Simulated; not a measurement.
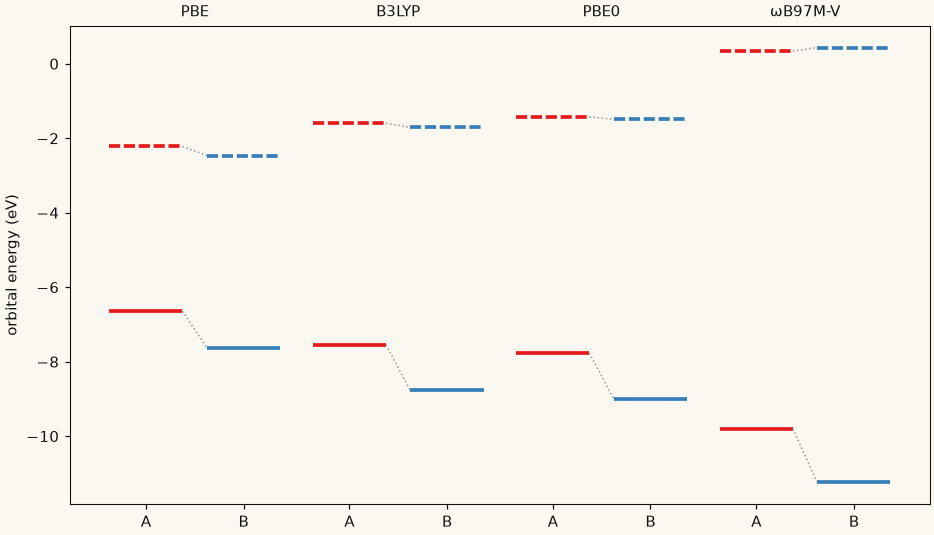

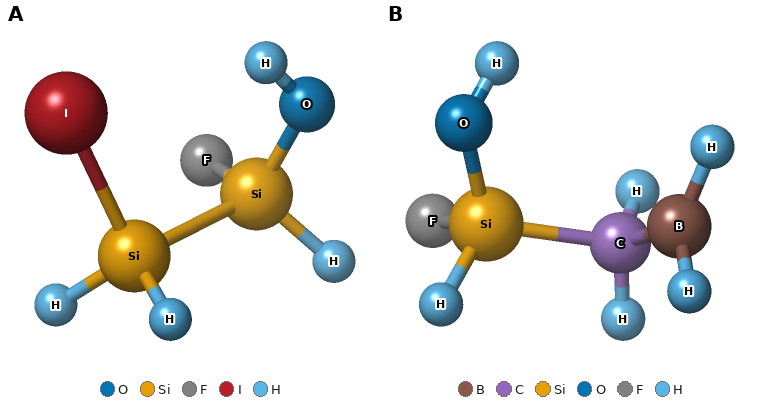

One change: A, Si₂H₄OIF (SMILES O[Si@H](F)[SiH2]I), becomes B, CH₆BFOSi (SMILES BC[Si@@H](O)F). SiH₂I (bound through Si) on Si is replaced by CH₄B (bound through C). HOMO (solid) and LUMO (dashed) computed in def2-TZVPP at PBE0-D4/def2-TZVP geometries, both minima by their frequencies, gas phase. Empty levels above zero depend strongly on the basis.

What does the change do to HOMO and LUMO?

PBE: the HOMO falls by 0.98 eV, the LUMO falls by 0.25 eV, and the separation goes from 4.42 to 5.16 eV. B3LYP: the HOMO falls by 1.23 eV, the LUMO falls by 0.11 eV, and the separation goes from 5.95 to 7.06 eV. PBE0: the HOMO falls by 1.23 eV, the LUMO falls by 0.06 eV, and the separation goes from 6.34 to 7.50 eV. ωB97M-V: the HOMO falls by 1.44 eV, the LUMO rises by 0.09 eV, and the separation goes from 10.15 to 11.68 eV.

Do the functionals agree on the effect?

Not on every direction; the HOMO shift lies between −1.44 and −0.98 eV and the LUMO shift between −0.25 and 0.09 eV, while the separations themselves differ by up to 6.5 eV between functionals.

Caveats: core potentials past krypton; spin-orbit coupling is left out, and with I it can shift these values; one conformer of each flexible molecule.
